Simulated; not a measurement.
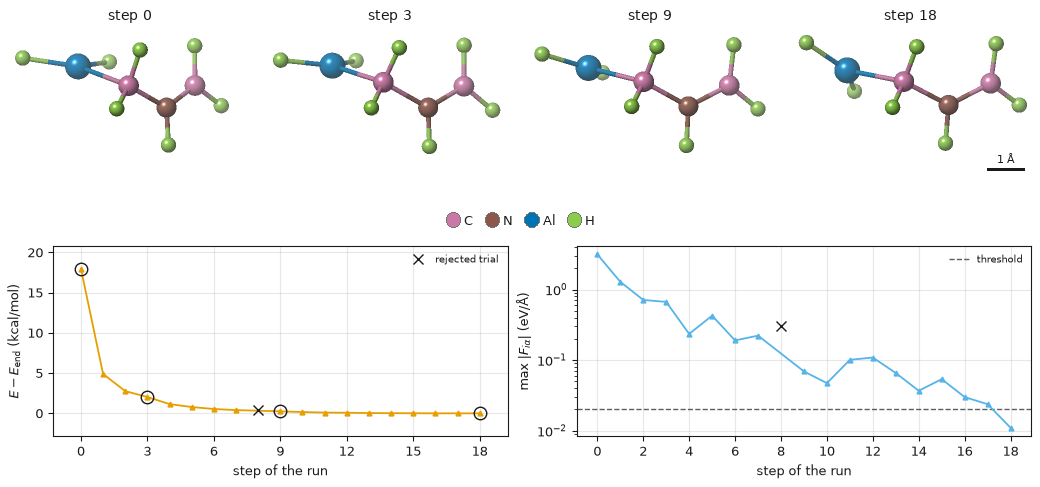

Frames of a relaxation of C$_{2}$H$_{7}$AlN (charge +1), marked on the history of the run. Style: ball-and-stick. Shown from a free direction.

The run prepares the start of a later molecular dynamics calculation, from a guessed geometry.

The calculation used RKS BLYP/STO-3G. Set-up: no spin polarisation; force threshold 0.02 eV/Å; at most 40 steps.

Q: What happens along the run?

A: After 17 accepted moves (18 points after the start) the energy has fallen by 18.0 kcal/mol. Largest force component: 3.1 eV/Å at the start, 0.011 eV/Å at the end. The line search rejected the trial step at point 8 of the run, counted from 0. The largest move after the best rigid fit is that of an H atom, 1.25 Å. Largest moves by element: H 1.25 Å, C 0.50 Å, Al 0.31 Å, N 0.22 Å. Among the contacts that change: C–N 1.404 → 1.515 Å, Al–C 2.111 → 2.004 Å, C–N 1.282 → 1.341 Å, H–N 1.022 → 1.070 Å. Among the angles between lasting bonds that change: C–Al–H 128.2° → 111.8°, N–C–Al 102.3° → 115.2°, Al–C–H 119.7° → 109.3°. Among other motions, groups turn about Al–C by about 35°, C–N by about 25°. From step 0 to 3: an H atom moves most (0.39 Å), energy −15.9 kcal/mol. From step 3 to 9: an H atom moves most (0.49 Å), energy −1.78 kcal/mol. From step 9 to 18: an H atom moves most (0.50 Å), energy −0.25 kcal/mol.

Limits of the set-up: STO-3G is a minimal basis, so the numbers are rough.

Cost: the BLYP/STO-3G relaxation behind this (11 atoms in its input) took 30 s of wall time on one thread of Arm Neoverse V1, with a peak memory of 0.11 GiB. Command: `dft run input.yaml --threads 1 --pin off --max-ram 2048MiB --backend cpu --events-out ev --progress --plain --runs-dir out`. The host was shared with other jobs. The program was a development build.
